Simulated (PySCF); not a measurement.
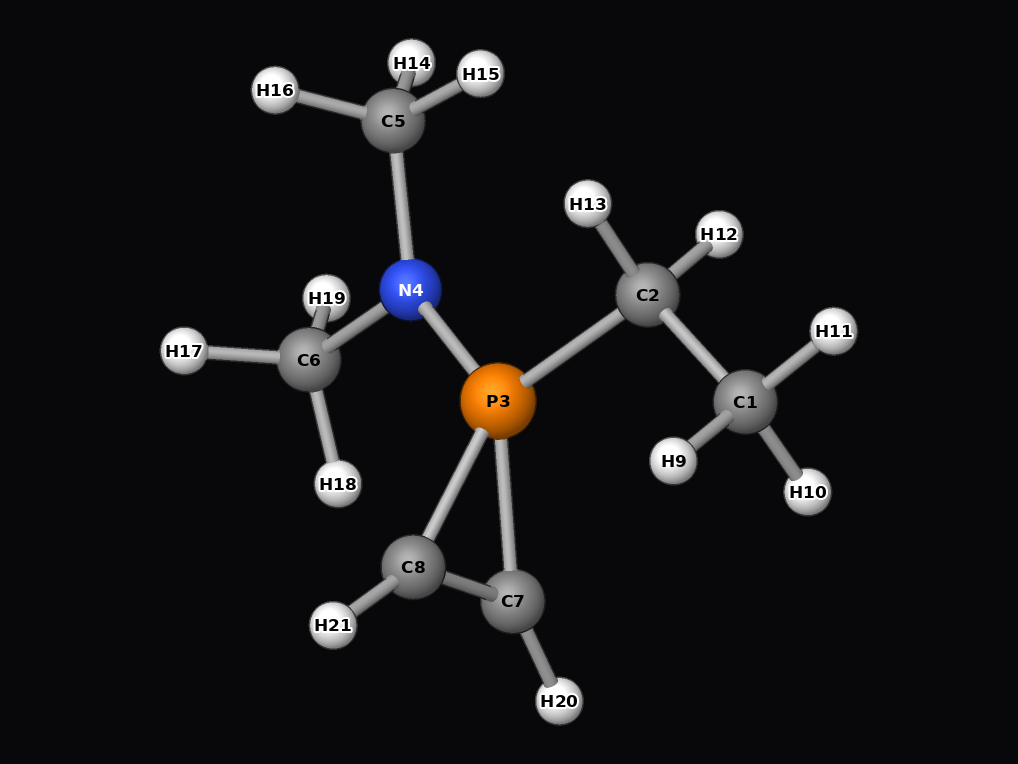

The questions are on Mulliken charges. State: charge +1, singlet. The geometry was computed by an optimisation with PBE0-D3(BJ)/def2-SVP. No frequency run is at hand to confirm it as a minimum. Level of theory: PBE0/pcSseg-1 in acetone (IEF-PCM) (PySCF 2.14.0).

### Which atom carries the highest charge (most positive or least negative)?

P3 (0.94 e).

### And the lowest?

N4 (−0.77 e).

Give the Mulliken charges atom by atom.

```tsv
atom	value (e)
C1	−0.27
C2	−0.52
P3	0.94
N4	−0.77
C5	−0.08
C6	−0.08
C7	−0.19
C8	−0.16
H9	0.15
H10	0.15
H11	0.16
H12	0.21
H13	0.22
H14	0.15
H15	0.16
H16	0.14
H17	0.14
H18	0.16
H19	0.15
H20	0.17
H21	0.17
```

Mulliken values depend strongly on the basis set and can even reverse the polarity of a bond.

The PBE0/pcSseg-1 NMR shielding run behind this (21 atoms in its input) took 42 s of wall time on one thread of Arm Neoverse V1, with a peak memory of 1.2 GiB. The host was shared with other jobs, which can slow a run.
